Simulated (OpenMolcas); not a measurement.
**One shape, several levels: quartet PH2**

Wanted: a comparison of 6 runs (ROHF/pcseg-0, UHF/pcseg-0, U-r2SCAN/pcseg-0, UM06-2X/pcseg-0, UPBE/pcseg-0, ROMP2/pcseg-0) of quartet PH2. 

The results are computed with OpenMolcas 26.06.

**1. The system as given**

The species is PH2 (3 atoms), meant as a quartet with charge 0. As SMILES of the parent species, `[PH2]`. The shape is that of a PBE0-D4/def2-TZVP optimisation. That shape belongs to the parent species and isn't relaxed for this state.

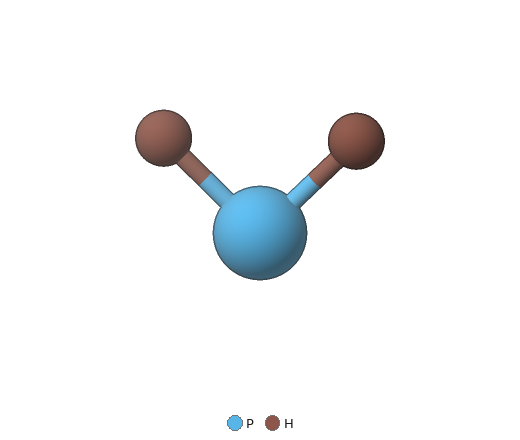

The structure, seen from a chosen angle (phosphorus blue, hydrogen brown).

**2. The energy at ROHF/pcseg-0 (run 1)**

step1.inp

```
&GATEWAY
BasLib = $CurrDir
Coord
3
angstrom
P        0.525730      -0.309370       0.258210
H        0.114640       1.051490       0.176750
H       -0.640370      -0.742120      -0.434970
Basis = pcseg-0
Group = NoSym
&SEWARD
&SCF
UHF
Spin = 4
PrOrbitals = 1 1
&RASSCF
FileOrb = $Project.UnaOrb
Spin = 4
Nactel = 3 0 0
Inactive = 7
Ras2 = 3
OutOrbitals = Canonical
OrbListing = Nothing
```

The basis set pcseg-0 is read from a file made from the Basis Set Exchange's data (not shown).

Command:

```sh
$ export MOLCAS_MEM=1860
$ pymolcas step1.inp > step1.log
```

Output:

```text
--- Start Module: gateway ---
[...]
--- Stop Module: gateway /rc=_RC_ALL_IS_WELL_ ---
[...]
      Basis functions           17
[...]
--- Start Module: scf ---
[...]
       Convergence after  13 Iterations
[...]
::    Total SCF energy                               -341.1737788066
[...]
      Total spin, S                                     1.5005592057
[...]
--- Stop Module: scf /rc=_RC_ALL_IS_WELL_ ---
--- Start Module: rasscf ---
[...]
      Number of active orbitals                  3
[...]
      Spin quantum number                      1.5
[...]
      Active orbitals                            3
[...]
      Number of CSFs                             1
[...]
      Number of root(s) required                 1
[...]
      Convergence after  7 iterations
[...]
      printout of CI-coefficients larger than  0.05 for root  1
      energy=    -341.172823
      conf/sym  111     Coeff  Weight
             1  uuu   1.00000 1.00000
      Natural orbitals and occupation numbers for root  1
      sym 1:   1.000000   1.000000   1.000000
      ************************************************************************************************************************
      *                                                    Final results                                                     *
[...]
::    RASSCF root number  1 Total energy:   -341.17282261
[...]
      Total electronic charge=   17.000000
      Total            charge=   -0.000000
[...]
      Dipole Moment (debye):
      Origin of the operator (angstrom)=    0.4775   -0.2810    0.2345
                   X=  1.2516E+00               Y= -7.3670E-01               Z=  6.1471E-01           Total=  1.5771E+00
      Quadrupole Moment (debye*angstrom):
[...]
--- Stop Module: rasscf /rc=_RC_ALL_IS_WELL_ ---
[...]
```

Run time: 1.4 s. Hardware: 1 thread of Intel Xeon 6975P-C (Granite Rapids), shared host; peak memory 0.37 GiB.

**3. The energy at UHF/pcseg-0 (run 2)**

run.input

```
&GATEWAY
 BasLib
 $CurrDir
 Coord
 3
 angstrom
 P        0.525730      -0.309370       0.258210
 H        0.114640       1.051490       0.176750
 H       -0.640370      -0.742120      -0.434970
 Basis
 pcseg-0
 Group
 NoSym

&SEWARD

&SCF
 UHF
 Spin
 4
 Thresholds
 1e-10 1e-07 1e-07 1e-05
 PrOrbitals
 1 1
```

The basis set pcseg-0 is read from a file made from the Basis Set Exchange's data (not shown).

Command:

```sh
$ export MOLCAS_MEM=1860
$ pymolcas run.input > run.log
```

Output:

```text
--- Start Module: gateway ---
[...]
--- Stop Module: gateway /rc=_RC_ALL_IS_WELL_ ---
--- Start Module: seward ---
[...]
      Basis functions           17
--- Stop Module: seward /rc=_RC_ALL_IS_WELL_ ---
--- Start Module: scf ---
[...]
       Convergence after  28 Iterations
[...]
::    Total SCF energy                               -341.1737788065
[...]
      Total spin, S                                     1.5005592027
[...]
      Total electronic charge=   17.000000
      Total            charge=   -0.000000
[...]
      Dipole Moment (debye):
      Origin of the operator (angstrom)=    0.4775   -0.2810    0.2345
                   X=  1.2428E+00               Y= -7.3036E-01               Z=  6.1053E-01           Total=  1.5655E+00
      Quadrupole Moment (debye*angstrom):
[...]
--- Stop Module: scf /rc=_RC_ALL_IS_WELL_ ---
[...]
```

It took 1.2 s on 1 thread of Intel Xeon 6975P-C (Granite Rapids), shared host; peak memory 0.37 GiB.

Runs 3 to 4 aren't shown in full; the table further down has their settings and results.

**4. A single-point energy at UPBE/pcseg-0 (run 5)**

run.inp

```
&GATEWAY
BasLib = $CurrDir
Coord
3
angstrom
P        0.525730      -0.309370       0.258210
H        0.114640       1.051490       0.176750
H       -0.640370      -0.742120      -0.434970
Basis = pcseg-0
Group = NoSym
&SEWARD
GridInput
Grid=UltraFine
End of Grid
&SCF
UHF
Spin = 4
KSDFT = PBE
Thresholds = 1e-10 1e-07 1e-07 1e-05
PrOrbitals = 1 1
```

The basis set pcseg-0 is read from a file made from the Basis Set Exchange's data (not shown).

Command:

```sh
$ export MOLCAS_MEM=1860
$ pymolcas run.inp > run.log
```

Output:

```text
--- Start Module: gateway ---
[...]
--- Stop Module: gateway /rc=_RC_ALL_IS_WELL_ ---
--- Start Module: seward ---
[...]
      Basis functions           17
--- Stop Module: seward /rc=_RC_ALL_IS_WELL_ ---
--- Start Module: scf ---
[...]
       Convergence after  19 Iterations
[...]
::    Total KS-DFT energy                            -341.6705108155
[...]
      Total spin, S                                     1.5000360734
[...]
      Total electronic charge=   17.000000
      Total            charge=   -0.000000
[...]
      Dipole Moment (debye):
      Origin of the operator (angstrom)=    0.4775   -0.2810    0.2345
                   X=  8.6710E-01               Y= -5.1032E-01               Z=  4.2587E-01           Total=  1.0925E+00
      Quadrupole Moment (debye*angstrom):
[...]
--- Stop Module: scf /rc=_RC_ALL_IS_WELL_ ---
[...]
```

Wall time 3.6 s (1 thread of Intel Xeon 6975P-C (Granite Rapids), shared host); peak memory 0.37 GiB.

**5. A single-point energy at ROMP2/pcseg-0 (run 6)**

run.inp

```
&GATEWAY
BASLIB=$CurrDir
COORD
3
angstrom
P        0.525730      -0.309370       0.258210
H        0.114640       1.051490       0.176750
H       -0.640370      -0.742120      -0.434970
BASIS=pcseg-0
GROUP=NoSym
&SEWARD
&SCF
UHF
SPIN=4
THRESHOLDS=1e-10 1e-07 1e-07 1e-05
PRORBITALS=1 1
&RASSCF
FILEORB=$Project.UnaOrb
SPIN=4
NACTEL=3 0 0
INACTIVE=7
RAS2=3
OUTORBITALS=Canonical
ORBLISTING=Nothing
&CASPT2
IPEA=0.0
FROZEN=5
```

The basis set pcseg-0 is read from a file made from the Basis Set Exchange's data (not shown).

Command:

```sh
$ export MOLCAS_MEM=1860
$ pymolcas run.inp > run.log
```

Output:

```text
--- Start Module: gateway ---
[...]
--- Stop Module: gateway /rc=_RC_ALL_IS_WELL_ ---
[...]
      Basis functions           17
[...]
       Convergence after  28 Iterations
[...]
::    Total SCF energy                               -341.1737788065
[...]
      Total spin, S                                     1.5005592027
[...]
--- Start Module: rasscf ---
[...]
      Number of active orbitals                  3
[...]
      Spin quantum number                      1.5
[...]
      Active orbitals                            3
[...]
      Number of CSFs                             1
[...]
      Number of root(s) required                 1
[...]
      Convergence after  7 iterations
[...]
      printout of CI-coefficients larger than  0.05 for root  1
      energy=    -341.172823
      conf/sym  111     Coeff  Weight
             1  uuu   1.00000 1.00000
      Natural orbitals and occupation numbers for root  1
      sym 1:   1.000000   1.000000   1.000000
      ************************************************************************************************************************
      *                                                    Final results                                                     *
[...]
::    RASSCF root number  1 Total energy:   -341.17282261
[...]
      Total electronic charge=   17.000000
      Total            charge=   -0.000000
[...]
      Dipole Moment (debye):
      Origin of the operator (angstrom)=    0.4775   -0.2810    0.2345
                   X=  1.2516E+00               Y= -7.3675E-01               Z=  6.1469E-01           Total=  1.5771E+00
      Quadrupole Moment (debye*angstrom):
[...]
--- Stop Module: rasscf /rc=_RC_ALL_IS_WELL_ ---
--- Start Module: caspt2 ---
[...]
 ###    WARNING: User changed nr of frozen orbitals.                         ###
 ###############################################################################
[...]
      E2 (Variational):          -0.0439465743
      Total energy:            -341.2167691794
[...]
      Reference weight:           0.97371
[...]
::    CASPT2 Root  1     Total energy:   -341.21676918
[...]
--- Stop Module: caspt2 /rc=_RC_ALL_IS_WELL_ ---
[...]
```

Run time: 1.7 s. Hardware: 1 thread of Intel Xeon 6975P-C (Granite Rapids), shared host; peak memory 0.37 GiB.

**6. Overview of the runs**

| run | level | SCF convergence threshold | integration grid | energy (Eh) | dipole moment (D) | wall time |
| --- | --- | --- | --- | --- | --- | --- |
| 1 | ROHF/pcseg-0 | – | – | -341.172823 | 1.58 | 1.4 s |
| 2 | UHF/pcseg-0 | 1e-10 | – | -341.173779 | 1.57 | 1.2 s |
| 3 | U-r2SCAN/pcseg-0 | 1e-10 | UltraFine | -341.799949 | 1.22 | 4.2 s |
| 4 | UM06-2X/pcseg-0 | 1e-10 | UltraFine | -341.797103 | 1.30 | 4.5 s |
| 5 | UPBE/pcseg-0 | 1e-10 | UltraFine | -341.670511 | 1.09 | 3.6 s |
| 6 | ROMP2/pcseg-0 | 1e-10 | – | -341.216769 | – | 1.7 s |

**7. Results**

| quantity | value |
| --- | --- |
| run 6: total energy | -341.21677 Eh |

In words: Over runs 1, 2, 3, 4, 5 the dipole moment (its size) runs from 1.09 D (UPBE/pcseg-0) to 1.58 D (ROHF/pcseg-0). Totals of different functionals can't be ranked against each other. All runs together took 17 s, the longest 4.5 s.
